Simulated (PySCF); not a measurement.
Input file:

```
{"job": {"kind": "nmr", "xc": "PBE0", "basis": "pcSseg-1"}, "charge": 0, "multiplicity": 1}
C      3.098059     0.382601     0.243923
O      1.850371    -0.239295     0.428241
Si     0.551095    -0.188805    -0.512710
N     -0.673571    -1.148468     0.179008
C     -0.649876    -2.546927     0.490577
C     -1.926260    -0.467198     0.403481
C     -1.852228     0.906754    -0.272483
N     -0.458976     1.245514    -0.403420
C      0.003465     2.492565    -0.469669
O      1.170202     2.769465    -0.638428
H      2.960938     1.430923    -0.021476
H      3.651635    -0.120439    -0.550946
H      3.648971     0.300218     1.180395
H      0.851447    -0.433044    -1.926583
H     -1.355176    -3.104060    -0.137412
H      0.352362    -2.925377     0.317569
H     -0.915948    -2.717534     1.538497
H     -2.101780    -0.358663     1.482903
H     -2.756541    -1.050999    -0.012731
H     -2.300131     0.851335    -1.271576
H     -2.383913     1.667975     0.303201
H     -0.774555     3.272842    -0.351211
```

Run with:

```sh
OMP_NUM_THREADS=1 python probes_run.py task.json out
```

Geometry: GFN2-xTB.

Theory: PBE0/pcSseg-1, SCF density, gas phase, non-relativistic in PySCF 2.14.0.

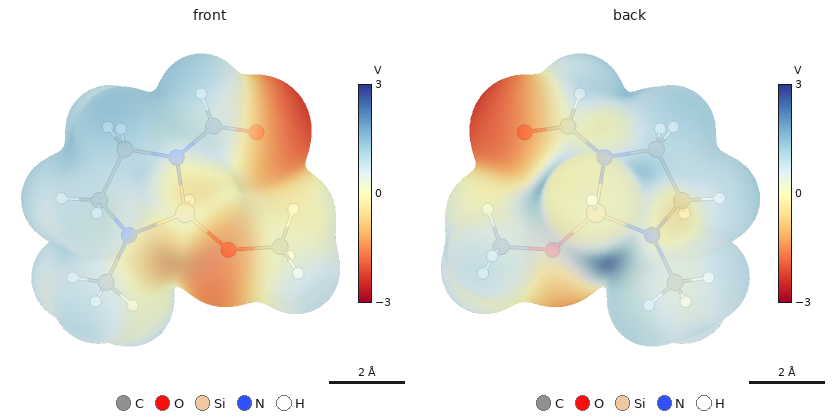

C$_{5}$H$_{12}$N$_{2}$O$_{2}$Si. The molecular electrostatic potential painted on the density surface at 0.004 e/bohr³, seen from the front and from behind; the colour scale runs from red (negative) to blue (positive).

### Describe the electrostatic potential map.

The most negative region (about −2.2 V, or −51 kcal/mol for a unit charge) lies over O10, the most positive (about +1.9 V, or +44 kcal/mol for a unit charge) over Si3. O10 is a likely acceptor of a hydrogen bond.

Cost: the PBE0/pcSseg-1 NMR shielding run behind this (22 atoms in its input) took 78 s on one thread of Arm Neoverse V1, with a peak memory of 1.1 GiB. The host was shared, so the time is rough.
